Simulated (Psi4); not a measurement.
**BNH3O2 (SMILES NB([O])O) at UOMP2/def2-SVPD (density fitting for correlation)**

What is the vertical doublet–quartet gap of BNH3O2 at UOMP2/def2-SVPD (density fitting for correlation)? 

The results are computed with Psi4 1.11.

**1. The molecule**

BNH3O2 has 7 atoms, charge 0, and is taken as a doublet. SMILES: `NB([O])O`. The shape is that of a GFN2-xTB optimisation. This is one conformer, not always the lowest.

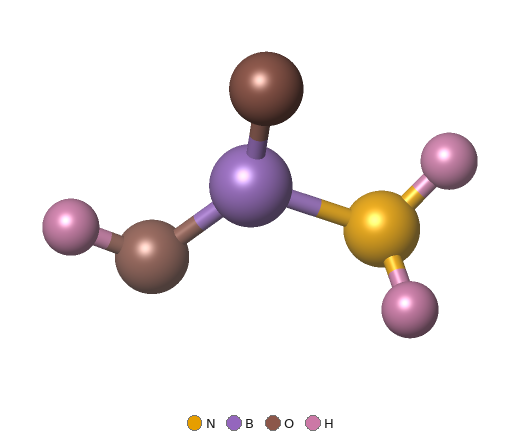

The structure, seen from a chosen angle (nitrogen amber, boron purple, oxygen brown, hydrogen pink).

**2. A single-point energy at UOMP2/def2-SVPD (density fitting for correlation)**

File bh3no2_ase.py:

```python
import numpy as np
from ase.calculators.psi4 import Psi4
from ase import Atoms

atoms = Atoms(['N', 'B', 'O', 'O', 'H', 'H', 'H'], positions=[
    [-0.801780, 0.766820, 0.099020],
    [0.172390, -0.379600, 0.041570],
    [0.293310, -0.814520, 1.247550],
    [0.744180, -0.638140, -1.152780],
    [-0.367810, 1.675200, 0.000740],
    [-1.411270, 0.750420, 0.904460],
    [1.370990, -1.360190, -1.140560],
])
calc = Psi4(atoms=atoms, method='omp2', basis='def2-SVPD', memory='1600MB', num_threads=1, charge=0, multiplicity=2, label='calc', reference='uhf')
calc.psi4.set_options({'puream': True, 'e_convergence': 1e-09, 'd_convergence': 1e-08, 'scf_type': 'pk', 'num_frozen_docc': 4, 'maxiter': 200})
atoms.calc = calc

print(f'energy: {atoms.get_potential_energy():.6f} eV')
```

Run with:

```
$ python bh3no2_ase.py
```

calc.dat:

```text
[...]
  Running in c1 symmetry.
[...]
  Nuclear repulsion =  108.642661090170847
[...]
  Multiplicity = 2
[...]
  Nalpha       = 16
  Nbeta        = 15
[...]
    Number of basis functions: 110
[...]
   @UHF iter   1:  -230.29535104667593   -9.77266e-01   6.00581e-03 DIIS/ADIIS
[...]
   @UHF iter 200:  -230.52374964841695   -9.29390e-12   6.69020e-09 DIIS
[...]
   @S^2 Observed:                7.643157462E-01
[...]
    Orbital Energies [Eh]
    ---------------------
    Alpha Occupied:
       1A    -20.637082     2A    -20.589505     3A    -15.547720
       4A     -7.664805     5A     -1.417207     6A     -1.368741
       7A     -1.132545     8A     -0.781677     9A     -0.733802
      10A     -0.699940    11A     -0.659393    12A     -0.614078
      13A     -0.583946    14A     -0.563894    15A     -0.543022
      16A     -0.425366
    Alpha Virtual:
      17A      0.055454    18A      0.116445    19A      0.145171
      20A      0.154961    21A      0.170895    22A      0.174687
      23A      0.194981    24A      0.198063    25A      0.216325
[...]
  @UHF Final Energy:  -230.52374964841695
   => Energetics <=
    Nuclear Repulsion Energy =            108.6426610901708472
    One-Electron Energy =                -531.4358251152971206
    Two-Electron Energy =                 192.2694143767093067
    Total Energy =                       -230.5237496484169526
  UHF NO Occupations:
  HONO-2 :   14  A 1.9983472
  HONO-1 :   15  A 1.9961596
[...]
 Multipole Moments:
 ------------------------------------------------------------------------------------
     Multipole            Electronic (a.u.)      Nuclear  (a.u.)        Total (a.u.)
 ------------------------------------------------------------------------------------
 L = 1.  Multiply by 2.5417464519 to convert [e a0] to [Debye]
 Dipole X            :          1.2053762           -0.7526585            0.4527177
 Dipole Y            :         -1.9952580            1.8365041           -0.1587540
 Dipole Z            :          0.5053168           -0.3571703            0.1481465
 Magnitude           :                                                    0.5020991
[...]
	Warning: cc_lambda option is changed to TRUE
	For this residual convergence, default PCG convergence is:     1.00e-07
[...]
	DF-SCS-MP2 Total Energy (a.u.)     :  -231.11539230098560
	DF-SOS-MP2 Total Energy (a.u.)     :  -231.10656649410743
[...]
	DF-SCS-OMP2 Total Energy (a.u.)    :  -231.13420990012906
	DF-SOS-OMP2 Total Energy (a.u.)    :  -231.07326801497857
	DF-SCS(N)-OMP2 Total Energy (a.u.) :  -230.80991675724727
[...]
	DF-OMP2 Total Energy (a.u.)        :  -231.15857293454837
[...]
```

Standard output:

```text
energy: -6290.145161 eV
```

Wall time 2 min (1 thread of Intel Xeon Platinum 8375C at 2.90GHz (Ice Lake), shared host); peak memory 0.48 GiB.

**3. The quartet**

File bh3no2.xyz:

```xyz
7
BH3NO2
N     -0.801780     0.766820     0.099020
B      0.172390    -0.379600     0.041570
O      0.293310    -0.814520     1.247550
O      0.744180    -0.638140    -1.152780
H     -0.367810     1.675200     0.000740
H     -1.411270     0.750420     0.904460
H      1.370990    -1.360190    -1.140560
```

File calc.py:

```python
import psi4

psi4.set_memory(1600000000)
psi4.set_num_threads(1)
psi4.set_output_file('run.log', False)

with open('bh3no2.xyz') as f:
    atoms = ''.join(f.readlines()[2:])
mol = psi4.geometry('0 4\n' + atoms + 'symmetry c1')

psi4.set_options({
    'basis': 'def2-SVPD',
    'reference': 'uhf',
    'puream': True,
    'e_convergence': 1e-09,
    'd_convergence': 1e-08,
    'scf_type': 'pk',
    'num_frozen_docc': 4,
    'maxiter': 200,
})

result = psi4.energy('omp2')
print(f'total energy {result:.8f} hartree = {result * 27.211386:.5f} eV')
```

Run with:

```
$ python calc.py
```

run.log:

```text
[...]
  Running in c1 symmetry.
[...]
  Nuclear repulsion =  108.642661090170847
[...]
  Multiplicity = 4
[...]
  Nalpha       = 17
  Nbeta        = 14
[...]
    Number of basis functions: 110
[...]
   @UHF iter   1:  -230.09044661618850   -7.72362e-01   4.95892e-03 ADIIS/DIIS
[...]
   @UHF iter  26:  -230.31744466539999   -1.35572e-11   6.55271e-09 DIIS
[...]
   @S^2 Observed:                3.767456116E+00
[...]
    Orbital Energies [Eh]
    ---------------------
    Alpha Occupied:
       1A    -20.709457     2A    -20.638140     3A    -15.750132
       4A     -7.753106     5A     -1.496625     6A     -1.420729
       7A     -1.335760     8A     -0.862329     9A     -0.842577
      10A     -0.791652    11A     -0.772030    12A     -0.728564
      13A     -0.689526    14A     -0.653088    15A     -0.636527
      16A     -0.589484    17A     -0.120614
    Alpha Virtual:
      18A      0.060121    19A      0.096816    20A      0.120891
      21A      0.126596    22A      0.146048    23A      0.160058
      24A      0.164461    25A      0.175544    26A      0.185585
[...]
  @UHF Final Energy:  -230.31744466539999
   => Energetics <=
    Nuclear Repulsion Energy =            108.6426610901708472
    One-Electron Energy =                -528.5093740904089827
    Two-Electron Energy =                 189.5492683348381320
    Total Energy =                       -230.3174446653999894
  UHF NO Occupations:
  HONO-2 :   15  A 1.0000000
  HONO-1 :   16  A 1.0000000
[...]
 Multipole Moments:
 ------------------------------------------------------------------------------------
     Multipole            Electronic (a.u.)      Nuclear  (a.u.)        Total (a.u.)
 ------------------------------------------------------------------------------------
 L = 1.  Multiply by 2.5417464519 to convert [e a0] to [Debye]
 Dipole X            :          0.8707015           -0.7526585            0.1180430
 Dipole Y            :         -2.2228793            1.8365041           -0.3863753
 Dipole Z            :          0.0761085           -0.3571703           -0.2810617
 Magnitude           :                                                    0.4921541
[...]
	Warning: cc_lambda option is changed to TRUE
	For this residual convergence, default PCG convergence is:     1.00e-07
[...]
	DF-SCS-MP2 Total Energy (a.u.)     :  -230.86708107807090
	DF-SOS-MP2 Total Energy (a.u.)     :  -230.85828455875682
[...]
	DF-SCS-OMP2 Total Energy (a.u.)    :  -230.87708001293441
	DF-SOS-OMP2 Total Energy (a.u.)    :  -230.82247923370858
	DF-SCS(N)-OMP2 Total Energy (a.u.) :  -230.58415384632372
[...]
	DF-OMP2 Total Energy (a.u.)        :  -230.89851198831752
[...]
```

The script printed:

```text
total energy -230.89851199 hartree = -6283.06854 eV
```

Run time: 2.3 min. Hardware: 1 thread of Intel Xeon Platinum 8375C at 2.90GHz (Ice Lake), shared host; peak memory 0.46 GiB.

**4. Summary of results**

Level: UOMP2/def2-SVPD (density fitting for correlation), 4 core orbitals frozen.

```
                                                           quantity          value
                                              doublet: total energy  -231.15857 Eh
doublet: HOMO energy (Hartree–Fock orbitals) (highest over α and β)      -10.99 eV
 doublet: LUMO energy (Hartree–Fock orbitals) (lowest over α and β)        1.11 eV
               doublet: correlation energy (4 core orbitals frozen)     -634.8 mEh
                         doublet: ⟨S²⟩ of the reference determinant          0.764
                                              quartet: total energy  -230.89851 Eh
quartet: HOMO energy (Hartree–Fock orbitals) (highest over α and β)       -3.28 eV
 quartet: LUMO energy (Hartree–Fock orbitals) (lowest over α and β)       -1.68 eV
               quartet: correlation energy (4 core orbitals frozen)     -581.1 mEh
                         quartet: ⟨S²⟩ of the reference determinant          3.767
                   vertical energy of the quartet above the doublet       7.077 eV
```

In words: At this shape the quartet lies 7.08 eV (163 kcal/mol) above the doublet.
